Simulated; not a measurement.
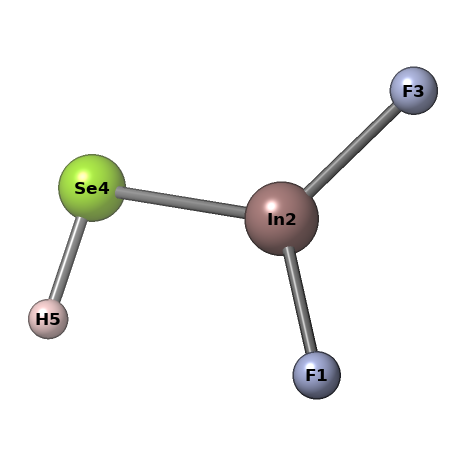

(Drawn from a calculation with the program.)

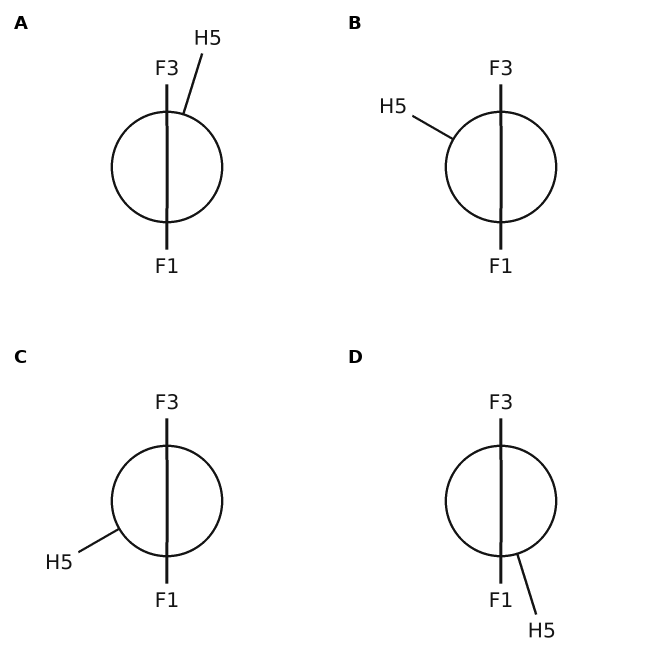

Depth is shown by fading: the farther an atom, the more it takes the colour of the background. Bonds that would overlap in a projection are set slightly apart. Charge +1, doublet. Geometry: the geometry of the neutral molecule.

Which Newman projection shows the view along In2–Se4, with In2 in front?

D. The torsion angle F1–In2–Se4–H5 is 0°, synperiplanar (eclipsed).

Timing: the PBE-D4/def2-TZVPP run behind this (5 atoms in its input) needed 9.5 s of wall time on 2 threads of AMD EPYC 7R13. The host was shared, and the program was a development build.
